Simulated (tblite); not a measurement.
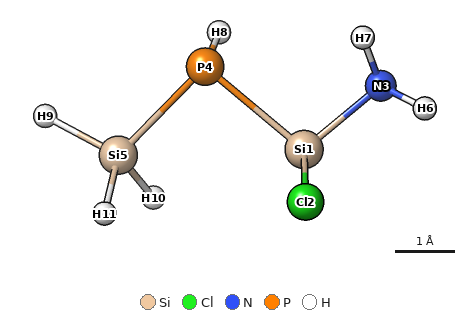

The structure as given in the input (ball-and-stick view, seen at a tilt; atoms are numbered from 1 in the order of the input). Bond lengths as drawn: Cl–Si 2.06 Å, H–N 1.02 to 1.03 Å, H–P 1.43 Å, H–Si 1.47 to 1.52 Å, N–Si 1.70 Å and P–Si 2.20 to 2.23 Å.

**Geometry relaxation, with input and output: Si$_{2}$PNH$_{6}$Cl (part 1 of 2)**

- system: Si$_{2}$PNH$_{6}$Cl, multiplicity 2
- method: GFN2-xTB geometry optimisation, gas phase (tblite 0.8.0)

**Input**
```
{"job": {"kind": "relax", "xc": "GFN2-xTB", "basis": "xTB"}, "charge": 0, "multiplicity": 2}
Si    -1.071710    -0.189623     0.695288
Cl    -1.515711    -2.178220     0.402794
N     -2.426761     0.666383     0.130082
P      0.412609     0.364370    -0.831269
Si     2.163284    -0.215346     0.417390
H     -3.268518     0.101415     0.296324
H     -2.355112     0.680072    -0.892008
H      0.479978     1.764085    -0.541794
H      3.401312     0.280887    -0.196481
H      1.984399     0.403587     1.792362
H      2.190976    -1.692868     0.571315
```

The first line tells a small driver script what to run in tblite; the rest is the geometry in Å.

Machine: 1 CPU thread, shared host.

Launch command:
```bash
OMP_NUM_THREADS=1 python <driver script> task.json out
```

**Log**
```
step      E/eV     max force
  0    -449.31243    1.897
  1    -449.40672    0.813
  2    -449.46269    0.707
  3    -449.49530    0.522
  4    -449.52501    0.464
  5    -449.55644    0.514
  6    -449.58696    0.563
  7    -449.62726    0.575
  8    -449.65679    0.431
  9    -449.67265    0.342
 10    -449.68180    0.241
 11    -449.68945    0.231
 12    -449.69775    0.252
 13    -449.70305    0.304
 14    -449.70566    0.219
 15    -449.70828    0.113
 16    -449.70999    0.102
 17    -449.71158    0.101
 18    -449.71421    0.161
 19    -449.71743    0.210
 20    -449.72068    0.277
 21    -449.72476    0.283
 22    -449.72931    0.202
 23    -449.73353    0.243
 24    -449.73695    0.326
 25    -449.73881    0.283
 26    -449.74241    0.096
 27    -449.74383    0.092
 28    -449.74532    0.094
 29    -449.74659    0.100
 30    -449.74835    0.118
 31    -449.75038    0.146
 32    -449.75254    0.135
 33    -449.75427    0.115
 34    -449.75581    0.115
 35    -449.75759    0.125
 36    -449.76006    0.164
 37    -449.76363    0.210
 38    -449.76742    0.201
 39    -449.77021    0.142
 40    -449.77118    0.341
 41    -449.77251    0.101
 42    -449.77274    0.182
 43    -449.77367    0.063
 44    -449.77447    0.095
 45    -449.77538    0.125
 46    -449.77697    0.090
 47    -449.77792    0.076
 48    -449.77835    0.076
 49    -449.77865    0.066
 50    -449.77905    0.070
 51    -449.77947    0.063
 52    -449.77982    0.069
 53    -449.78005    0.076
 54    -449.78022    0.074
 55    -449.78043    0.050
 56    -449.78072    0.041
 57    -449.78097    0.038
 58    -449.78110    0.036
 59    -449.78119    0.065
 60    -449.78133    0.039
 61    -449.78159    0.066
 62    -449.78201    0.065
 63    -449.78224    0.037
 64    -449.78232    0.020
 65    -449.78235    0.018
 66    -449.78239    0.021
 67    -449.78245    0.028
 68    -449.78252    0.028
 69    -449.78257    0.021
 70    -449.78260    0.010
 71    -449.78261    0.014
 72    -449.78264    0.018
 73    -449.78270    0.023
 74    -449.78278    0.031
 75    -449.78286    0.024
 76    -449.78291    0.013
 77    -449.78293    0.016
 78    -449.78296    0.023
 79    -449.78302    0.031
 80    -449.78312    0.038
 81    -449.78327    0.045
 82    -449.78340    0.038
 83    -449.78348    0.015
 84    -449.78350    0.014
 85    -449.78351    0.013
 86    -449.78354    0.015
 87    -449.78357    0.015
 88    -449.78361    0.017
 89    -449.78364    0.012
 90    -449.78366    0.009
 91    -449.78367    0.011
 92    -449.78370    0.012
 93    -449.78373    0.015
 94    -449.78376    0.012
 95    -449.78377    0.009
 96    -449.78378    0.009
 97    -449.78379    0.009
 98    -449.78380    0.013
 99    -449.78382    0.016
100    -449.78384    0.018
101    -449.78386    0.015
102    -449.78387    0.011
103    -449.78389    0.012
104    -449.78391    0.018
105    -449.78394    0.024
106    -449.78400    0.036
107    -449.78408    0.040
108    -449.78417    0.031
109    -449.78425    0.025
110    -449.78433    0.025
111    -449.78442    0.036
112    -449.78454    0.044
113    -449.78467    0.033
114    -449.78475    0.023
115    -449.78479    0.016
116    -449.78481    0.013
117    -449.78483    0.012
118    -449.78485    0.011
119    -449.78486    0.013
120    -449.78487    0.010
121    -449.78487    0.007
```

**Trajectory as extended XYZ (Å, eV, eV/Å), 26 frames, from step=0 to step=121**
```
11
Properties=species:S:1:pos:R:3:forces:R:3 step=0 energy=-449.31243
Si   -1.0717   -0.1896    0.6953    0.6610  -0.4010   0.8760
Cl   -1.5157   -2.1782    0.4028    0.1140  -0.3670   0.0770
N    -2.4268    0.6664    0.1301   -1.6170  -0.4670  -0.8750
P     0.4126    0.3644   -0.8313    0.9330   0.8050  -0.3630
Si    2.1633   -0.2153    0.4174    0.2450  -0.0180   0.8200
H    -3.2685    0.1014    0.2963    0.0040   0.7150   0.1370
H    -2.3551    0.6801   -0.8920   -0.2180   0.5250   0.1840
H     0.4800    1.7641   -0.5418   -0.1260  -0.8570  -0.0550
H     3.4013    0.2809   -0.1965   -0.1110  -0.0500  -0.0020
H     1.9844    0.4036    1.7924    0.1610  -0.3130  -0.6830
H     2.1910   -1.6929    0.5713   -0.0460   0.4290  -0.1160
11
Properties=species:S:1:pos:R:3:forces:R:3 step=5 energy=-449.55644
Si   -1.0606   -0.1891    0.7091    0.0680  -0.2830  -0.4240
Cl   -1.4817   -2.2243    0.4281    0.2190   0.0500   0.1810
N    -2.4680    0.5884    0.0913   -0.3800  -0.0800  -0.2600
P     0.5118    0.3733   -0.8468   -0.3720  -0.1490   0.1210
Si    2.2048   -0.2100    0.4585    0.0130   0.0190  -0.1080
H    -3.3636    0.1622    0.3187    0.1820   0.2810  -0.1050
H    -2.4067    0.7633   -0.9104   -0.2470   0.1430   0.2720
H     0.4697    1.7151   -0.5260    0.0710   0.0130   0.0690
H     3.3991    0.2741   -0.1947    0.3620   0.0890  -0.1040
H     2.0074    0.3864    1.7601    0.0710   0.1510   0.3600
H     2.1825   -1.6545    0.5561    0.0130  -0.2350  -0.0040
11
Properties=species:S:1:pos:R:3:forces:R:3 step=10 energy=-449.68180
Si   -1.0932   -0.2446    0.5938   -0.2190   0.0450   0.0880
Cl   -1.3676   -2.2779    0.5169    0.0560  -0.1320   0.0390
N    -2.5411    0.4719    0.0041    0.0020   0.0580  -0.1220
P     0.5367    0.3353   -0.8375    0.0200  -0.0430  -0.0420
Si    2.2685   -0.1971    0.4775   -0.0970  -0.0210  -0.1060
H    -3.4750    0.2868    0.3292    0.0830  -0.1000   0.0820
H    -2.5482    0.9233   -0.8943   -0.0080   0.1420  -0.0610
H     0.4798    1.6642   -0.4843    0.0060   0.0970   0.0160
H     3.4812    0.2817   -0.2062   -0.1240  -0.0690   0.1510
H     2.0693    0.3997    1.8062    0.1370  -0.0490  -0.1010
H     2.1844   -1.6586    0.5384    0.1440   0.0720   0.0560
11
Properties=species:S:1:pos:R:3:forces:R:3 step=15 energy=-449.70828
Si   -1.1381   -0.2572    0.5736    0.1030   0.0450   0.0110
Cl   -1.3215   -2.3149    0.5526   -0.0250   0.0870  -0.0120
N    -2.5708    0.4530   -0.0531   -0.0130  -0.0830  -0.0500
P     0.5257    0.3274   -0.8372   -0.0790   0.0510   0.0420
Si    2.2605   -0.1988    0.4662   -0.0370  -0.0380   0.0250
H    -3.4813    0.3007    0.3452   -0.0100  -0.0130  -0.0540
H    -2.5927    1.0017   -0.8973    0.0000   0.0260   0.0630
H     0.4856    1.6612   -0.4728   -0.0220  -0.0230  -0.0200
H     3.4854    0.2720   -0.1799   -0.0190   0.0100  -0.0170
H     2.1204    0.3937    1.7988    0.0280  -0.0020  -0.0170
H     2.2216   -1.6539    0.5480    0.0740  -0.0610   0.0300
11
Properties=species:S:1:pos:R:3:forces:R:3 step=20 energy=-449.72068
Si   -1.1357   -0.2373    0.5844   -0.1110   0.0560   0.0210
Cl   -1.3152   -2.2861    0.5627   -0.0160   0.0190   0.0270
N    -2.5810    0.4011   -0.0980   -0.1970   0.0650  -0.1800
P     0.5030    0.3369   -0.8324    0.1680  -0.1350  -0.0200
Si    2.2446   -0.2211    0.4642    0.0700   0.0100  -0.0660
H    -3.4886    0.2901    0.3260    0.0890  -0.0400  -0.0400
H    -2.6058    1.0534   -0.8716    0.1050  -0.1010   0.2350
H     0.4756    1.6663   -0.4731    0.0100   0.0980   0.0420
H     3.4658    0.2697   -0.1755   -0.0190   0.0040  -0.0790
H     2.1554    0.3896    1.7888   -0.0610   0.0040   0.0710
H     2.2765   -1.6779    0.5685   -0.0390   0.0200  -0.0130
11
Properties=species:S:1:pos:R:3:forces:R:3 step=25 energy=-449.73881
Si   -1.1704   -0.2037    0.5691   -0.0100  -0.0880  -0.0400
Cl   -1.2967   -2.2524    0.6032   -0.0410   0.0460   0.0420
N    -2.6408    0.3142   -0.1931    0.0990   0.2350  -0.1210
P     0.5289    0.3213   -0.8176   -0.1670   0.1210   0.0950
Si    2.2726   -0.2343    0.4698    0.0150   0.0330   0.1020
H    -3.5207    0.2822    0.2967    0.0060  -0.1200  -0.0010
H    -2.6103    1.1315   -0.7910    0.0200  -0.1310   0.1030
H     0.4768    1.6640   -0.4597    0.1070  -0.1210  -0.0510
H     3.4625    0.2738   -0.2135    0.0110  -0.0080  -0.0220
H     2.1777    0.3823    1.8013   -0.0080  -0.0640  -0.0830
H     2.3151   -1.6942    0.5787   -0.0330   0.0980  -0.0240
11
Properties=species:S:1:pos:R:3:forces:R:3 step=30 energy=-449.74835
Si   -1.1747   -0.2057    0.5793    0.0540   0.0340   0.0620
Cl   -1.3180   -2.2405    0.6119   -0.0340  -0.0990   0.0470
N    -2.6285    0.3176   -0.1997    0.0260   0.0260   0.0310
P     0.5132    0.3241   -0.8028    0.0450  -0.0310  -0.0490
Si    2.2710   -0.2261    0.4692   -0.0370   0.0250  -0.0600
H    -3.5096    0.2446    0.2856    0.0060  -0.0100  -0.1180
H    -2.5895    1.1410   -0.7802   -0.0780   0.0210   0.0350
H     0.5000    1.6635   -0.4657    0.0200   0.0270   0.0210
H     3.4563    0.2732   -0.2267    0.0100   0.0170  -0.0080
H     2.1671    0.3725    1.7979    0.0100   0.0300   0.0570
H     2.3076   -1.6794    0.5751   -0.0210  -0.0420  -0.0180
11
Properties=species:S:1:pos:R:3:forces:R:3 step=35 energy=-449.75759
Si   -1.1624   -0.1989    0.6125   -0.0530  -0.0520  -0.1010
Cl   -1.3604   -2.2442    0.6472    0.0150   0.0870   0.0530
N    -2.5999    0.3199   -0.2023    0.0240   0.1000   0.0130
P     0.5080    0.3255   -0.8032    0.0300  -0.0040  -0.0040
Si    2.2654   -0.2157    0.4615    0.0460  -0.0540   0.0260
H    -3.5034    0.1845    0.2204   -0.0520  -0.0810  -0.0160
H    -2.5887    1.1719   -0.7431    0.0370  -0.0180   0.0440
H     0.5349    1.6665   -0.4666   -0.0580   0.0110   0.0110
H     3.4474    0.2803   -0.2492   -0.0310   0.0030   0.0550
H     2.1607    0.3677    1.8043    0.0370   0.0040  -0.0660
H     2.2931   -1.6726    0.5626    0.0030   0.0030  -0.0140
11
Properties=species:S:1:pos:R:3:forces:R:3 step=40 energy=-449.77118
Si   -1.1689   -0.1860    0.6058    0.0720   0.0570   0.0420
Cl   -1.4035   -2.2134    0.7519    0.0000   0.0100  -0.0220
N    -2.5870    0.3388   -0.2264   -0.1470  -0.2690   0.1500
P     0.5145    0.3300   -0.8054    0.0130  -0.0270   0.0500
Si    2.2698   -0.2369    0.4566   -0.0230   0.0450  -0.0320
H    -3.5102    0.0568    0.0725    0.1140   0.0130  -0.0590
H    -2.5963    1.2542   -0.6304   -0.0510   0.2640  -0.1300
H     0.5458    1.6709   -0.4561   -0.0470  -0.0570   0.0040
H     3.4257    0.2976   -0.2604    0.0710  -0.0310   0.0010
H     2.1981    0.3671    1.7895   -0.0060  -0.0350   0.0020
H     2.3067   -1.6943    0.5464    0.0040   0.0300  -0.0060
11
Properties=species:S:1:pos:R:3:forces:R:3 step=45 energy=-449.77538
Si   -1.1619   -0.1787    0.6135   -0.0470   0.0280   0.0320
Cl   -1.4130   -2.2066    0.7623    0.0110   0.0370  -0.0200
N    -2.5823    0.3459   -0.2165   -0.1090  -0.0060   0.0090
P     0.5162    0.3258   -0.8027   -0.0200  -0.0280  -0.0280
Si    2.2710   -0.2325    0.4521    0.0490   0.0070  -0.0060
H    -3.5063    0.0323    0.0448    0.1210   0.0170  -0.0290
H    -2.6068    1.2679   -0.6229   -0.0280  -0.0260   0.0140
H     0.5406    1.6636   -0.4541   -0.0330   0.0070   0.0020
H     3.4341    0.2944   -0.2597    0.0510  -0.0230   0.0010
H     2.1996    0.3616    1.7874   -0.0050  -0.0080   0.0300
H     2.3035   -1.6888    0.5398    0.0100  -0.0050  -0.0050
11
Properties=species:S:1:pos:R:3:forces:R:3 step=50 energy=-449.77905
Si   -1.1716   -0.1557    0.6240    0.0130   0.0130  -0.0140
Cl   -1.4154   -2.1810    0.7760   -0.0080  -0.0120  -0.0020
N    -2.5876    0.3567   -0.2194    0.0220   0.0090  -0.0040
P     0.5134    0.3156   -0.8002    0.0210   0.0210   0.0640
Si    2.2858   -0.2319    0.4469   -0.0130  -0.0060   0.0160
H    -3.4998   -0.0063    0.0042   -0.0210   0.0080  -0.0060
H    -2.6346    1.2882   -0.6003   -0.0450  -0.0290   0.0130
H     0.5180    1.6550   -0.4528    0.0260   0.0020  -0.0380
H     3.4612    0.2830   -0.2576   -0.0110  -0.0140   0.0090
H     2.2095    0.3515    1.7900    0.0050  -0.0130  -0.0290
H     2.3158   -1.6904    0.5331    0.0100   0.0210  -0.0100
11
Properties=species:S:1:pos:R:3:forces:R:3 step=55 energy=-449.78043
Si   -1.1779   -0.1446    0.6273   -0.0060  -0.0020   0.0100
Cl   -1.4200   -2.1713    0.7882   -0.0010   0.0120  -0.0080
N    -2.5911    0.3563   -0.2288   -0.0480  -0.0010   0.0150
P     0.5167    0.3154   -0.7859   -0.0040  -0.0080  -0.0380
Si    2.2921   -0.2345    0.4486    0.0020   0.0030   0.0010
H    -3.5009   -0.0248   -0.0211    0.0220  -0.0110   0.0010
H    -2.6599    1.2978   -0.5792   -0.0070  -0.0010  -0.0090
H     0.5243    1.6594   -0.4632    0.0280   0.0170  -0.0010
H     3.4664    0.2762   -0.2581    0.0040   0.0080  -0.0050
H     2.2183    0.3457    1.7891    0.0100   0.0100   0.0370
H     2.3267   -1.6908    0.5270   -0.0010  -0.0260  -0.0020
```

The GFN2-xTB geometry optimisation behind this (11 atoms in its input) needed 2.7 s (wall time) on one thread of Intel Xeon 6975P-C. The machine was shared, so the time is rough.
